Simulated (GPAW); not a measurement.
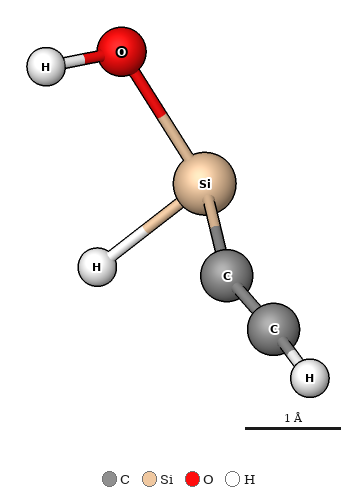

Figure 1. The structure as given in the input (ball-and-stick view, seen at a tilt).

## Property calculation, with input and output: C2H3OSi (charge −1)

- system: C2H3OSi, charge −1
- method: PBE/real-space grid, scalar-relativistic datasets (GPAW 26.7.0)

The geometry comes from this level: GFN2-xTB.

## Input file (sp.py)
```python
import numpy as np
from ase import Atoms
from ase.units import Bohr
from gpaw import GPAW

# Geometry
positions_bohr = np.array(
              [[  0.525873,  -3.590725,   1.050555],
               [  0.096414,  -1.361907,   0.773824],
               [ -1.535062,   1.782579,   0.596341],
               [ -1.177092,   2.709055,  -2.472707],
               [  1.005523,  -5.526221,   1.282935],
               [  0.569960,   3.334460,   1.895792],
               [  0.514402,   2.652741,  -3.126741]])
system = Atoms('CCSiOHHH', positions=positions_bohr * Bohr)
system.center(vacuum=5.5)

# Ground state
calc = GPAW(mode='fd', xc='PBE', charge=-1, maxiter=100, h=0.2, txt='-')
system.calc = calc

energy = system.get_potential_energy()
print(f'Energy                  {energy:.5f} eV')
forces = system.get_forces()
print('Forces (eV/Ang)')
for symbol, f in zip(system.symbols, forces):
    print(f'{symbol:2} {f[0]:9.4f} {f[1]:9.4f} {f[2]:9.4f}')
homo, lumo = calc.get_homo_lumo()
print(f'HOMO: {homo:.3f} eV')
print(f'LUMO                    {lumo:.3f} eV')
print(f'Gap                     {lumo - homo:.3f} eV')
```

Command:
```bash
python sp.py
```

## The program's output
```
__  _  _
 | _ |_)|_||  |
 |__||  | ||/\| - 26.7.0

units:  Angstrom and eV
cores:  1
OpenMP: False

Versions:
  Python: 3.12.14
  ASE:    3.29.0
  Numpy:  2.5.5
  Scipy:  1.18.1
  Libxc:  7.0.0

        _gpaw.cpython-312-x86_64-linux-gnu.so

Input parameters:
  mode=FD(),
  charge=-1,
  h=0.2,
  maxiter=100,
  xc=XC(name='PBE')

Diagonalizing LCAO Hamiltonian
Converting LCAO to fd mode
           .-----------------------------.
          /|                             |
         / |                             |
        /  |                             |
       /   |                             |
      /    |                             |
     /     |                             |
    /      |                             |
   /       |                             |
  /        |                             |
 *         |            H                |
 |         |                             |
 |         |        Si                   |
 |         |         C                   |
 |         |         H H                 |
 |         |                             |
 |         |                             |
 |         .-----------------------------.
 |        /                             /
 |       /                             /
 |      /                             /
 |     /                             /
 |    /                             /
 |   /                             /
 |  /                             /
 | /                             /
 |/                             /
 *-----------------------------*

Atoms  # Å, Bohr magnetons
|   | symbol |        x |         y |        z |    initial magnetic moments |
|---|--------|----------|-----------|----------|-----------------------------|
| 0 |      C | 6.590600 |  6.524220 | 7.710530 | ( 0.0000,  0.0000,  0.0000) |
| 1 |      C | 6.363340 |  7.703660 | 7.564090 | ( 0.0000,  0.0000,  0.0000) |
| 2 |     Si | 5.500000 |  9.367650 | 7.470170 | ( 0.0000,  0.0000,  0.0000) |
| 3 |      O | 5.689430 |  9.857920 | 5.846100 | ( 0.0000,  0.0000,  0.0000) |
| 4 |      H | 6.844420 |  5.500000 | 7.833500 | ( 0.0000,  0.0000,  0.0000) |
| 5 |      H | 6.613930 | 10.188870 | 8.157810 | ( 0.0000,  0.0000,  0.0000) |
| 6 |      H | 6.584530 |  9.828120 | 5.500000 | ( 0.0000,  0.0000,  0.0000) |

Unit cell  # Å
| periodic |         x |         y |         z |   lengths |    angles |
|----------|-----------|-----------|-----------|-----------|-----------|
|       no | 12.344420 |  0.000000 |  0.000000 | 12.344420 | 90.000000 |
|       no |  0.000000 | 15.688870 |  0.000000 | 15.688870 | 90.000000 |
|       no |  0.000000 |  0.000000 | 13.657810 | 13.657810 | 90.000000 |

Number of symmetries: 1
Symmetry operations  # r_c * U_cc + t_c -> r_c
|   | kind |            matrix            |
|---|------|------------------------------|
| 0 |  E   |  1, 0, 0,  0, 1, 0,  0, 0, 1 |

BZ-sampling:
  Number of BZ points: 1
  Number of IBZ points: 1

  Monkhorst-Pack size: [1, 1, 1]
  Monkhorst-Pack shift: [0, 0, 0]

K-points  # in reciprocal-cell coordinates
|   |                                coordinates |     weight |
|---|--------------------------------------------|------------|
| 0 | (  0.00000000,   0.00000000,   0.00000000) | 1.00000000 |

Uniform wave function grid shape: (np.int64(59), np.int64(79), np.int64(67))
Spin-components: 1 (collinear spins)
Bands:           18
Projectors:      29
Spin-degeneracy: 2
Datatype:        float64

  Storage: CPU
  Wave functions: 44_969_328 bytes (44_969_328 per core)

Parallelization:
  kpt:    1
  domain: 1
  band:   1

Density:
  Valence electrons: 21.0
  Components: 1
  Grid points: [60 80 68]
  Charge: -1.0  # |e|

Potential:
  Grid points: [60 80 68]

species:
  C:
    name:    Carbon
    Z:       6.0
    valence: 4
    core:    2
    charge:  0.0  # [|e|]
    file:    C.PBE.gz
    compensation charges:
      type: gauss
      rc: 0.20  # [Å]
      lmax: 2
    cutoffs:
      filter: 1.14  # [Å]
      core: 1.14  # [Å]
    projectors
    | kind |    occ | energy [eV] | rcut [Å] |
    |------|--------|-------------|----------|
    |   2s |  2.000 |     -13.751 |    0.635 |
    |   2p |  2.000 |      -5.284 |    0.635 |
    |    s |        |      13.461 |    0.635 |
    |    p |        |      21.927 |    0.635 |
    |    d |        |       0.000 |    0.635 |

    Using partial waves for C as LCAO basis

  Si:
    name:    Silicon
    Z:       14.0
    valence: 4
    core:    10
    charge:  0.0  # [|e|]
    file:    Si.PBE.gz
    compensation charges:
      type: gauss
      rc: 0.33  # [Å]
      lmax: 2
    cutoffs:
      filter: 1.86  # [Å]
      core: 2.06  # [Å]
    projectors
    | kind |    occ | energy [eV] | rcut [Å] |
    |------|--------|-------------|----------|
    |   3s |  2.000 |     -10.812 |    1.058 |
    |   3p |  2.000 |      -4.081 |    1.058 |
    |    s |        |      16.399 |    1.058 |
    |    p |        |      23.130 |    1.058 |
    |    d |        |       0.000 |    1.058 |

    Using partial waves for Si as LCAO basis

  O:
    name:    Oxygen
    Z:       8.0
    valence: 6
    core:    2
    charge:  0.0  # [|e|]
    file:    O.PBE.gz
    compensation charges:
      type: gauss
      rc: 0.21  # [Å]
      lmax: 2
    cutoffs:
      filter: 1.17  # [Å]
      core: 0.83  # [Å]
    projectors
    | kind |    occ | energy [eV] | rcut [Å] |
    |------|--------|-------------|----------|
    |   2s |  2.000 |     -23.961 |    0.688 |
    |   2p |  4.000 |      -9.029 |    0.598 |
    |    s |        |       3.251 |    0.688 |
    |    p |        |      18.182 |    0.598 |
    |    d |        |       0.000 |    0.619 |

    Using partial waves for O as LCAO basis

  H:
    name:    Hydrogen
    Z:       1.0
    valence: 1
    core:    0
    charge:  0.0  # [|e|]
    file:    H.PBE.gz
    compensation charges:
      type: gauss
      rc: 0.15  # [Å]
      lmax: 2
    cutoffs:
      filter: 0.85  # [Å]
      core: 0.53  # [Å]
    projectors
    | kind |    occ | energy [eV] | rcut [Å] |
    |------|--------|-------------|----------|
    |   1s |  1.000 |      -6.494 |    0.476 |
    |    s |        |      20.717 |    0.476 |
    |    p |        |       0.000 |    0.476 |

    Using partial waves for H as LCAO basis

Reference energy: -12019.923269  # eV

eigensolver:
  PPCG
  Converge bands: occupied
  niter=2

density mixing:
  MSR1-Mixer
  Pratt-step length: 0.05
  Maximum mixing coefficient: 0.75
  Old densities: 10
  SVD Regularization: 0.005
  Good broyden scale: 1.0
  Trust region scale: 1.0
  Backstep threshold: 4.0
  History deletion threshold: 6.0
  Fourier metric: weight=20.0, sigma=0.015

occupation numbers:
  # Zero width

FastPoissonSolver using
    Stencil: 6*3+1=19 point O(h^6) finite-difference Laplacian
    FFT axes: []
    FST axes: [np.int64(0), np.int64(2), np.int64(1)]

xc functional:
  name: PBE with 2 nearest neighbor stencil
interpolation: tri-quintic # 5. degree polynomial

Initialization done in: 12.387 s

convergence criteria:
- Maximum [total energy] change in last 3 cyles: 0.0005 eV / valence electron
- Maximum integral of absolute [dens]ity change: 0.0001 electrons / valence electron
- Maximum integral of absolute [eigenst]ate change: 4e-08 eV^2 / valence electron
maximum number of iterations: 100

SCF iterations
|iter     |     time |      energy | eigst |  dens |
|---------|----------|-------------|-------|-------|
|iter:   1| 00:00:16 |  -42.106188 | +1.11 |       |
|iter:   2| 00:00:23 |  -41.784699 | -0.09 | -0.72 |
|iter:   3| 00:00:29 |  -39.953483 | +0.41 | -0.76 |
|iter:   4| 00:00:36 |  -39.957757 | -0.14 | -1.35 |
|iter:   5| 00:00:42 |  -39.946515 | -1.09 | -1.61 |
|iter:   6| 00:00:49 |  -39.946874 | -1.74 | -1.90 |
|iter:   7| 00:00:55 |  -39.947005c| -2.57 | -2.41 |
|iter:   8| 00:01:02 |  -39.947127c| -3.26 | -2.75 |
|iter:   9| 00:01:10 |  -39.947165c| -3.92 | -3.20 |
|iter:  10| 00:01:18 |  -39.947172c| -4.46 | -3.81 |
|iter:  11| 00:01:26 |  -39.947174c| -4.97 | -4.20c|
|iter:  12| 00:01:34 |  -39.947174c| -5.40 | -4.58c|
|iter:  13| 00:01:41 |  -39.947174c| -5.88 | -4.85c|
|iter:  14| 00:01:48 |  -39.947174c| -6.29 | -5.20c|
|iter:  15| 00:01:55 |  -39.947174c| -6.78 | -5.53c|
|iter:  16| 00:02:03 |  -39.947174c| -7.16 | -5.58c|
|iter:  17| 00:02:11 |  -39.947174c| -7.61c| -5.85c|

Converged in 17 steps
SCF loop duration: 118.720 s (6.984 s/step)
Energy contributions relative to reference atoms: (reference = -12019.923269)

Energy contributions:
  Kinetic:          48.054420
  Coulomb:         -47.194479
  Zero:              0.892404
  External:          0.000000
  Xc:              -41.699519
  Entropy:           0.000000
  Spinorbit:         0.000000
  ----------------------------
  Free energy:     -39.947174
  Extrapolated:    -39.947174

dipole moment: (-5.399866, -9.077173, -7.497757)  # |e|*Ang

Fermi level: 1.744
Eigenvalues  # (at kpt = [0.000, 0.000, 0.000])
| band index |      eig [eV] | occ [0-2] |
|------------|---------------|-----------|
|          0 |       -19.510 |     2.000 |
|        ... |               |           |
|          3 |        -7.987 |     2.000 |
|          4 |        -6.270 |     2.000 |
|          5 |        -3.868 |     2.000 |
|          6 |        -3.312 |     2.000 |
|          7 |        -2.324 |     2.000 |
|          8 |        -2.092 |     2.000 |
|          9 |        -1.785 |     2.000 |
|         10 |         0.807 |     2.000 |
|         11 |         2.681 |     0.000 |
|         12 |         2.850 |     0.000 |
|         13 |         3.221 |     0.000 |
|         14 |         3.358 |     0.000 |
|         15 |         3.400 |     0.000 |
|         16 |         3.669 |     0.000 |
|         17 |         3.816 |     0.000 |

Gap: 1.874 eV
Transition (v -> c):
  (s=0, k=0, n=10, [0.00, 0.00, 0.00]) -> (s=0, k=0, n=11, [0.00, 0.00, 0.00])
No difference between direct/indirect transitions
vacuum-level: 0.000  # V
Energy                  -39.94717 eV

Forces  # eV/Ang
|        x |        y |        z |
|----------|----------|----------|
|  0.55001 | -1.72142 |  0.15998 |  # C    0
| -0.36901 |  1.68387 | -0.16417 |  # C    1
| -0.59588 |  0.16174 |  0.92287 |  # Si   2
| -0.31813 |  0.32272 | -0.89902 |  # O    3
|  0.07419 | -0.33314 |  0.03752 |  # H    4
|  0.25284 |  0.01831 |  0.10167 |  # H    5
|  0.49644 | -0.05839 | -0.09970 |  # H    6

Force computation time: 0.205  # s
Forces (eV/Ang)
C     0.5500   -1.7214    0.1600
C    -0.3690    1.6839   -0.1642
Si   -0.5959    0.1617    0.9229
O    -0.3181    0.3227   -0.8990
H     0.0742   -0.3331    0.0375
H     0.2528    0.0183    0.1017
H     0.4964   -0.0584   -0.0997
HOMO: 0.807 eV
LUMO                    2.681 eV
Gap                     1.874 eV
```

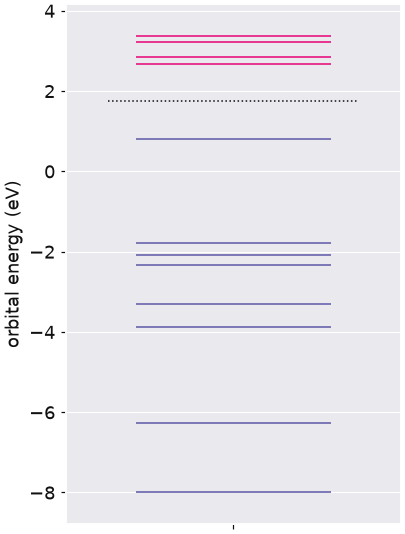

Figure 2. Orbital energies near the frontier; the dotted line parts filled from empty levels, and levels within 0.02 eV of each other stand side by side. Highest filled 0.81 eV, lowest empty 2.68 eV, 1.87 eV apart.

## Results in brief

| quantity | value |
| --- | --- |
| outcome | converged |
| energy relative to the program's reference atoms | −39.9472 eV |
| largest force | 1.814 eV/Å |
| HOMO | 0.81 eV |
| LUMO | 2.68 eV |
| hardware | 1 thread of AMD EPYC 7571, 12 GiB of memory available, shared host |
| wall time | 2.2 min |
| peak memory | 0.96 GiB |

## Notes

Further notes kept with the run: highest occupied level above vacuum.
